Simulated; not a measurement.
**Nudged elastic band, with input and output: CH4AlFS (part 1 of 2)**

- system: CH4AlFS
- method: RKS CAM-B3LYP-D4/def2-SVP

The run did not end well. It belongs to a series of runs on one base structure; here: band between the two ends.

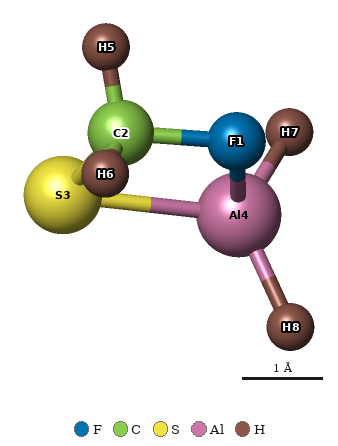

*The structure as given in the input (ball-and-stick view, seen at a tilt; atoms are numbered from 1 in the order of the input). Sticks mark near contacts.*

Bond lengths as drawn: Al–F 1.99 Å, Al–H 1.58 Å, Al–S 2.28 Å, C–F 1.47 Å, C–H 1.10 Å and C–S 1.79 Å.

### Input
```yaml
crystal:
  periodic: [false, false, false]
  atoms:
    - { symbol: F, position_ang: [0.90368, -0.033731, 0.564897] }
    - { symbol: C, position_ang: [0.157464, 1.2078, 0.315923] }
    - { symbol: S, position_ang: [-1.269899, 0.729199, -0.658875] }
    - { symbol: Al, position_ang: [-0.261824, -1.305258, -0.425073] }
    - { symbol: H, position_ang: [0.872599, 1.856396, -0.20546] }
    - { symbol: H, position_ang: [-0.078231, 1.59165, 1.316387] }
    - { symbol: H, position_ang: [0.616774, -1.821339, -1.629012] }
    - { symbol: H, position_ang: [-0.848462, -2.281717, 0.665412] }
basis:
  gaussian: { orbitals: def2-SVP }
hamiltonian:
  xc: cam_b3lyp
  dispersion: d4
neb:
  order_check: false
  images: 9
  f_tol: 0.05
  max_iterations: 60
  final_atoms:
    - { symbol: F, position_ang: [1.09982645, -0.14055195, 0.77655729] }
    - { symbol: C, position_ang: [0.14324803, 0.76880528, 0.39230729] }
    - { symbol: S, position_ang: [-1.37288548, -0.05921808, -0.11984238] }
    - { symbol: Al, position_ang: [0.63031494, -2.15371776, -1.01991726] }
    - { symbol: H, position_ang: [0.50306808, 1.31491667, -0.48959653] }
    - { symbol: H, position_ang: [-0.04388724, 1.45140139, 1.23186864] }
    - { symbol: H, position_ang: [0.89177562, -0.78599307, -1.93987073] }
    - { symbol: H, position_ang: [-1.7593594, -0.45264247, 1.11269267] }
  initial_path:
    images:
      - { positions_ang: [[0.90368, -0.033731, 0.564897], [0.157464, 1.2078, 0.315923], [-1.269899, 0.729199, -0.658875], [-0.261824, -1.305258, -0.425073], [0.872599, 1.856396, -0.20546], [-0.078231, 1.59165, 1.316387], [0.616774, -1.821339, -1.629012], [-0.848462, -2.281717, 0.665412]] }
      - { positions_ang: [[0.9191646, 0.0710995, 0.76263186], [0.16722825, 1.18310774, 0.35585657], [-1.26461006, 0.58846038, -0.51222274], [-0.18955296, -1.37646867, -0.49032256], [0.8725828, 1.73006634, -0.24050614], [-0.09720893, 1.69228775, 1.22096318], [0.58794095, -1.7994612, -1.75847961], [-0.90344366, -2.14609184, 0.60627844]] }
      - { positions_ang: [[0.93464919, 0.17593, 0.96036673], [0.17699251, 1.15841548, 0.39579015], [-1.25932111, 0.44772175, -0.36557048], [-0.11728191, -1.44767934, -0.55557212], [0.8725666, 1.60373668, -0.27555227], [-0.11618687, 1.79292551, 1.12553935], [0.5591079, -1.77758339, -1.88794723], [-0.95842531, -2.01046669, 0.54714488]] }
      - { positions_ang: [[0.95013379, 0.2807605, 1.15810159], [0.18675676, 1.13372322, 0.43572372], [-1.25403217, 0.30698313, -0.21891822], [-0.04501087, -1.51889, -0.62082169], [0.87255041, 1.47740702, -0.31059841], [-0.1351648, 1.89356326, 1.03011553], [0.53027485, -1.75570559, -2.01741484], [-1.01340697, -1.87484153, 0.48801131]] }
      - { positions_ang: [[0.96561839, 0.385591, 1.35583646], [0.19652101, 1.10903096, 0.4756573], [-1.24874323, 0.1662445, -0.07226596], [0.02726017, -1.59010067, -0.68607125], [0.87253421, 1.35107736, -0.34564455], [-0.15414274, 1.99420101, 0.9346917], [0.50144181, -1.73382779, -2.14688246], [-1.06838862, -1.73921637, 0.42887775]] }
      - { positions_ang: [[0.98110299, 0.4904215, 1.55357132], [0.20628527, 1.0843387, 0.51559087], [-1.24345428, 0.02550588, 0.07438631], [0.09953121, -1.66131134, -0.75132081], [0.87251801, 1.2247477, -0.38069069], [-0.17312067, 2.09483876, 0.83926788], [0.47260876, -1.71194999, -2.27635007], [-1.12337028, -1.60359121, 0.36974419]] }
      - { positions_ang: [[1.00484768, 0.36422681, 1.39816852], [0.19367782, 1.02123201, 0.49093415], [-1.26934052, 0.00856109, 0.03554057], [0.20568796, -1.75979262, -0.8050401], [0.79862802, 1.24278149, -0.40247185], [-0.14727399, 1.96615129, 0.91778803], [0.55644213, -1.5267586, -2.2090542], [-1.2505681, -1.37340147, 0.51833389]] }
      - { positions_ang: [[1.02859237, 0.23803212, 1.24276571], [0.18107037, 0.95812533, 0.46627744], [-1.29522676, -0.00838371, -0.00330517], [0.3118447, -1.85827391, -0.85875939], [0.72473804, 1.26081529, -0.42425302], [-0.1214273, 1.83746381, 0.99630818], [0.6402755, -1.34156722, -2.14175833], [-1.37776593, -1.14321172, 0.66692358]] }
      - { positions_ang: [[1.05233706, 0.11183743, 1.08736291], [0.16846293, 0.89501865, 0.44162072], [-1.321113, -0.0253285, -0.0421509], [0.41800145, -1.95675519, -0.91247868], [0.65084805, 1.27884908, -0.44603419], [-0.09558061, 1.70877634, 1.07482834], [0.72410887, -1.15637584, -2.07446246], [-1.50496375, -0.91302197, 0.81551328]] }
      - { positions_ang: [[1.07608175, -0.01435726, 0.9319601], [0.15585548, 0.83191196, 0.41696401], [-1.34699924, -0.04227329, -0.08099664], [0.52415819, -2.05523648, -0.96619797], [0.57695807, 1.29688287, -0.46781536], [-0.06973393, 1.58008886, 1.15334849], [0.80794225, -0.97118445, -2.00716659], [-1.63216157, -0.68283222, 0.96410297]] }
      - { positions_ang: [[1.09982645, -0.14055195, 0.77655729], [0.14324803, 0.76880528, 0.39230729], [-1.37288548, -0.05921808, -0.11984238], [0.63031494, -2.15371776, -1.01991726], [0.50306808, 1.31491667, -0.48959653], [-0.04388724, 1.45140139, 1.23186864], [0.89177562, -0.78599307, -1.93987073], [-1.7593594, -0.45264247, 1.11269267]] }
```

Machine: 2 threads of Intel Xeon (Granite Rapids), 16 GiB of memory available, shared host.

Launch command:
```bash
dft run input.yaml --threads 2 --pin off --max-ram 3072MiB --backend cpu --events-out ev --progress --plain --runs-dir out
```

### Log
```
Engine: dft, x86_64-unknown-linux-gnu
Functional definition: CAM-B3LYP
  parameter alpha = 0.19
  parameter beta = 0.46
  parameter omega = 0.33/bohr
  parameter ac = 0.81
  exchange = (1 - alpha - beta)*b88_x + beta*b88_x_sr(omega) + alpha*exact_x + beta*exact_x_lr(omega)
  correlation = (1 - ac)*vwn5_c + ac*lyp_c
868 factors; integrals over basis functions are off by at most 2.7e-4 eV
305 factors; integrals over basis functions are off by at most 1.0e-6 eV
mean field evaluation 1: about -21241.6445 eV, gradient 1.9e1 eV
mean field evaluation 2: about -21242.0974 eV, gradient 1.5e1 eV
mean field evaluation 4: about -21242.4299 eV, gradient 9.4e-1 eV
mean field evaluation 8: about -21242.4488 eV, gradient 3.0e-2 eV
mean field -21242.44884269 eV, -780.6455963198 hartree, gradient 4.7e-5 eV, S^2 0.000000; 0 other end points of the search recorded, 0 dependent functions left out
the calculation of the forces begins
reference -21242.44896536 eV, -780.6456008280 hartree; 24, 24 occupied and 60, 60 virtual orbitals, 868 factors
870 factors; integrals over basis functions are off by at most 8.8e-4 eV
305 factors; integrals over basis functions are off by at most 1.4e-6 eV
mean field evaluation 16: about -21239.1876 eV, gradient 2.2e1 eV
mean field -21240.29773994 eV, -780.5665447518 hartree, gradient 6.2e-5 eV, S^2 0.000000; 0 other end points of the search recorded, 0 dependent functions left out
[... from here on the field's lines of each further geometry are left out, up to the last ...]
NEB iter   1: max|band force component| = 3.534e0 eV/Å  barrier→ = 4.1880 eV  barrier← = 2.0674 eV  Δτ_max = 0.2000 Å  (297 SCF iters)
NEB iter   2: max|band force component| = 1.562e0 eV/Å  barrier→ = 3.4289 eV  barrier← = 1.3083 eV  Δτ_max = 0.2000 Å  (288 SCF iters)
NEB iter   3: max|band force component| = 7.702e-1 eV/Å  barrier→ = 3.3426 eV  barrier← = 1.2220 eV  Δτ_max = 0.1688 Å  (286 SCF iters)
NEB iter   4: max|band force component| = 3.075e-1 eV/Å  barrier→ = 3.3829 eV  barrier← = 1.2622 eV  CI = image 5  Δτ_max = 0.1573 Å  (282 SCF iters)
NEB iter   5: max|band force component| = 3.357e-1 eV/Å  barrier→ = 3.3304 eV  barrier← = 1.2098 eV  CI = image 5  Δτ_max = 0.0806 Å  (282 SCF iters)
NEB iter   6: max|band force component| = 2.267e-1 eV/Å  barrier→ = 3.3077 eV  barrier← = 1.1871 eV  CI = image 5  Δτ_max = 0.0802 Å  (284 SCF iters)
NEB iter   7: max|band force component| = 1.861e-1 eV/Å  barrier→ = 3.2813 eV  barrier← = 1.1607 eV  CI = image 5  Δτ_max = 0.0802 Å  (280 SCF iters)
NEB iter   8: max|band force component| = 2.478e-1 eV/Å  barrier→ = 3.2537 eV  barrier← = 1.1330 eV  CI = image 5  Δτ_max = 0.0399 Å  (282 SCF iters)
NEB iter   9: max|band force component| = 2.734e-1 eV/Å  barrier→ = 3.2395 eV  barrier← = 1.1189 eV  CI = image 5  Δτ_max = 0.0399 Å  (277 SCF iters)
NEB iter  10: max|band force component| = 3.008e-1 eV/Å  barrier→ = 3.2253 eV  barrier← = 1.1046 eV  CI = image 5  Δτ_max = 0.0399 Å  (276 SCF iters)
NEB iter  11: max|band force component| = 3.260e-1 eV/Å  barrier→ = 3.2109 eV  barrier← = 1.0903 eV  CI = image 5  Δτ_max = 0.0799 Å  (275 SCF iters)
NEB iter  12: max|band force component| = 3.660e-1 eV/Å  barrier→ = 3.1815 eV  barrier← = 1.0608 eV  CI = image 5  Δτ_max = 0.1598 Å  (275 SCF iters)
NEB iter  13: max|band force component| = 4.860e-1 eV/Å  barrier→ = 3.1210 eV  barrier← = 1.0004 eV  CI = image 5  Δτ_max = 0.2000 Å  (271 SCF iters)
NEB iter  14: max|band force component| = 7.325e-1 eV/Å  barrier→ = 3.0549 eV  barrier← = 0.9343 eV  CI = image 5  Δτ_max = 0.1003 Å  (271 SCF iters)
NEB iter  15: max|band force component| = 8.570e-1 eV/Å  barrier→ = 3.0276 eV  barrier← = 0.9070 eV  CI = image 5  Δτ_max = 0.1009 Å  (273 SCF iters)
NEB iter  16: max|band force component| = 8.596e-1 eV/Å  barrier→ = 2.9893 eV  barrier← = 0.8686 eV  CI = image 5  Δτ_max = 0.1015 Å  (277 SCF iters)
NEB iter  17: max|band force component| = 7.219e-1 eV/Å  barrier→ = 2.9619 eV  barrier← = 0.8413 eV  CI = image 5  Δτ_max = 0.1962 Å  (274 SCF iters)
NEB iter  18: max|band force component| = 4.917e-1 eV/Å  barrier→ = 2.9134 eV  barrier← = 0.7928 eV  CI = image 5  Δτ_max = 0.2000 Å  (286 SCF iters)
NEB iter  19: max|band force component| = 4.411e-1 eV/Å  barrier→ = 2.8676 eV  barrier← = 0.7469 eV  CI = image 5  Δτ_max = 0.1999 Å  (286 SCF iters)
NEB iter  20: max|band force component| = 6.309e-1 eV/Å  barrier→ = 2.8305 eV  barrier← = 0.7099 eV  CI = image 5  Δτ_max = 0.1006 Å  (289 SCF iters)
NEB iter  21: max|band force component| = 6.721e-1 eV/Å  barrier→ = 2.8169 eV  barrier← = 0.6963 eV  CI = image 5  Δτ_max = 0.0501 Å  (290 SCF iters)
NEB iter  22: max|band force component| = 7.119e-1 eV/Å  barrier→ = 2.8104 eV  barrier← = 0.6898 eV  CI = image 5  Δτ_max = 0.0500 Å  (283 SCF iters)
NEB iter  23: max|band force component| = 5.488e-1 eV/Å  barrier→ = 2.8040 eV  barrier← = 0.6833 eV  CI = image 5  Δτ_max = 0.0999 Å  (288 SCF iters)
NEB iter  24: max|band force component| = 9.813e-1 eV/Å  barrier→ = 2.7967 eV  barrier← = 0.6761 eV  CI = image 5  Δτ_max = 0.0500 Å  (299 SCF iters)
NEB iter  25: max|band force component| = 8.451e-1 eV/Å  barrier→ = 2.7911 eV  barrier← = 0.6705 eV  CI = image 5  Δτ_max = 0.0996 Å  (276 SCF iters)
NEB iter  26: max|band force component| = 1.045e0 eV/Å  barrier→ = 2.7832 eV  barrier← = 0.6625 eV  CI = image 5  Δτ_max = 0.0999 Å  (292 SCF iters)
NEB iter  27: max|band force component| = 8.147e-1 eV/Å  barrier→ = 2.7749 eV  barrier← = 0.6543 eV  CI = image 5  Δτ_max = 0.0996 Å  (292 SCF iters)
NEB iter  28: max|band force component| = 5.331e-1 eV/Å  barrier→ = 2.7692 eV  barrier← = 0.6486 eV  CI = image 5  Δτ_max = 0.1004 Å  (284 SCF iters)
NEB iter  29: max|band force component| = 6.382e-1 eV/Å  barrier→ = 2.7661 eV  barrier← = 0.6455 eV  CI = image 5  Δτ_max = 0.1008 Å  (289 SCF iters)
NEB iter  30: max|band force component| = 8.513e-1 eV/Å  barrier→ = 2.7650 eV  barrier← = 0.6443 eV  CI = image 5  Δτ_max = 0.0512 Å  (292 SCF iters)
NEB iter  31: max|band force component| = 7.790e-1 eV/Å  barrier→ = 2.7643 eV  barrier← = 0.6437 eV  CI = image 5  Δτ_max = 0.0503 Å  (257 SCF iters)
NEB iter  32: max|band force component| = 1.052e0 eV/Å  barrier→ = 2.7637 eV  barrier← = 0.6431 eV  CI = image 5  Δτ_max = 0.0251 Å  (258 SCF iters)
NEB iter  33: max|band force component| = 6.342e-1 eV/Å  barrier→ = 2.7633 eV  barrier← = 0.6427 eV  CI = image 5  Δτ_max = 0.0500 Å  (262 SCF iters)
NEB iter  34: max|band force component| = 6.697e-1 eV/Å  barrier→ = 2.7630 eV  barrier← = 0.6424 eV  CI = image 5  Δτ_max = 0.0250 Å  (247 SCF iters)
NEB iter  35: max|band force component| = 5.092e-1 eV/Å  barrier→ = 2.7628 eV  barrier← = 0.6422 eV  CI = image 5  Δτ_max = 0.0499 Å  (257 SCF iters)
NEB iter  36: max|band force component| = 1.546e0 eV/Å  barrier→ = 2.7626 eV  barrier← = 0.6420 eV  CI = image 5  Δτ_max = 0.0252 Å  (256 SCF iters)
NEB iter  37: max|band force component| = 5.619e-1 eV/Å  barrier→ = 2.7625 eV  barrier← = 0.6419 eV  CI = image 5  Δτ_max = 0.0497 Å  (251 SCF iters)
NEB iter  38: max|band force component| = 3.270e-1 eV/Å  barrier→ = 2.7625 eV  barrier← = 0.6418 eV  CI = image 5  Δτ_max = 0.0496 Å  (253 SCF iters)
NEB iter  39: max|band force component| = 5.199e-1 eV/Å  barrier→ = 2.7624 eV  barrier← = 0.6418 eV  CI = image 5  Δτ_max = 0.0250 Å  (244 SCF iters)
NEB iter  40: max|band force component| = 3.447e-1 eV/Å  barrier→ = 2.7624 eV  barrier← = 0.6418 eV  CI = image 5  Δτ_max = 0.0250 Å  (242 SCF iters)
NEB iter  41: max|band force component| = 8.230e-1 eV/Å  barrier→ = 2.7624 eV  barrier← = 0.6418 eV  CI = image 5  Δτ_max = 0.0125 Å  (232 SCF iters)
NEB iter  42: max|band force component| = 3.209e-1 eV/Å  barrier→ = 2.7624 eV  barrier← = 0.6418 eV  CI = image 5  Δτ_max = 0.0252 Å  (226 SCF iters)
NEB iter  43: max|band force component| = 3.516e-1 eV/Å  barrier→ = 2.7624 eV  barrier← = 0.6418 eV  CI = image 5  Δτ_max = 0.0251 Å  (232 SCF iters)
NEB iter  44: max|band force component| = 5.863e-1 eV/Å  barrier→ = 2.7624 eV  barrier← = 0.6418 eV  CI = image 5  Δτ_max = 0.0125 Å  (239 SCF iters)
NEB iter  45: max|band force component| = 3.356e-1 eV/Å  barrier→ = 2.7624 eV  barrier← = 0.6418 eV  CI = image 5  Δτ_max = 0.0250 Å  (224 SCF iters)
NEB iter  46: max|band force component| = 3.843e-1 eV/Å  barrier→ = 2.7624 eV  barrier← = 0.6418 eV  CI = image 5  Δτ_max = 0.0125 Å  (238 SCF iters)
NEB iter  47: max|band force component| = 3.109e-1 eV/Å  barrier→ = 2.7624 eV  barrier← = 0.6418 eV  CI = image 5  Δτ_max = 0.0251 Å  (230 SCF iters)
NEB iter  48: max|band force component| = 5.426e-1 eV/Å  barrier→ = 2.7624 eV  barrier← = 0.6418 eV  CI = image 5  Δτ_max = 0.0118 Å  (229 SCF iters)
NEB iter  49: max|band force component| = 4.513e-1 eV/Å  barrier→ = 2.7624 eV  barrier← = 0.6418 eV  CI = image 5  Δτ_max = 0.0125 Å  (235 SCF iters)
NEB iter  50: max|band force component| = 3.766e-1 eV/Å  barrier→ = 2.7624 eV  barrier← = 0.6418 eV  CI = image 5  Δτ_max = 0.0252 Å  (224 SCF iters)
NEB iter  51: max|band force component| = 7.923e-1 eV/Å  barrier→ = 2.7624 eV  barrier← = 0.6418 eV  CI = image 5  Δτ_max = 0.0125 Å  (231 SCF iters)
NEB iter  52: max|band force component| = 3.660e-1 eV/Å  barrier→ = 2.7624 eV  barrier← = 0.6418 eV  CI = image 5  Δτ_max = 0.0125 Å  (228 SCF iters)
NEB iter  53: max|band force component| = 3.373e-1 eV/Å  barrier→ = 2.7624 eV  barrier← = 0.6418 eV  CI = image 5  Δτ_max = 0.0109 Å  (228 SCF iters)
NEB iter  54: max|band force component| = 3.386e-1 eV/Å  barrier→ = 2.7624 eV  barrier← = 0.6418 eV  CI = image 5  Δτ_max = 0.0125 Å  (220 SCF iters)
NEB iter  55: max|band force component| = 3.451e-1 eV/Å  barrier→ = 2.7624 eV  barrier← = 0.6418 eV  CI = image 5  Δτ_max = 0.0063 Å  (216 SCF iters)
NEB iter  56: max|band force component| = 3.419e-1 eV/Å  barrier→ = 2.7624 eV  barrier← = 0.6418 eV  CI = image 5  Δτ_max = 0.0125 Å  (214 SCF iters)
NEB iter  57: max|band force component| = 3.437e-1 eV/Å  barrier→ = 2.7624 eV  barrier← = 0.6418 eV  CI = image 5  Δτ_max = 0.0125 Å  (214 SCF iters)
NEB iter  58: max|band force component| = 3.210e-1 eV/Å  barrier→ = 2.7624 eV  barrier← = 0.6418 eV  CI = image 5  Δτ_max = 0.0125 Å  (211 SCF iters)
NEB iter  59: max|band force component| = 2.794e-1 eV/Å  barrier→ = 2.7624 eV  barrier← = 0.6418 eV  CI = image 5  Δτ_max = 0.0062 Å  (215 SCF iters)
the calculation of the forces begins
reference -21240.18303870 eV, -780.5623295592 hartree; 24, 24 occupied and 60, 60 virtual orbitals, 870 factors
these checks for a lower state are left out or cut short: starts, cluster_reference, orbital_swaps, neighbouring_geometries, increment
870 factors; integrals over basis functions are off by at most 8.7e-4 eV
305 factors; integrals over basis functions are off by at most 1.5e-6 eV
mean field -21240.24261375 eV, -780.5645189017 hartree, gradient 2.2e-5 eV, S^2 0.000000; 0 other end points of the search recorded, 0 dependent functions left out
the calculation of the forces begins
reference -21240.24273291 eV, -780.5645232808 hartree; 24, 24 occupied and 60, 60 virtual orbitals, 870 factors
NEB iter  60: max|band force component| = 2.518e-1 eV/Å  barrier→ = 2.7624 eV  barrier← = 0.6418 eV  CI = image 5  Δτ_max = 0.0031 Å  (208 SCF iters)
```

Run time: the CAM-B3LYP-D4/def2-SVP path search behind this (8 atoms in its input) lasted 9.8 min of wall time on 2 threads of Intel Xeon 6975P-C (Granite Rapids). The machine was shared, so the time is rough. The program was a development build.
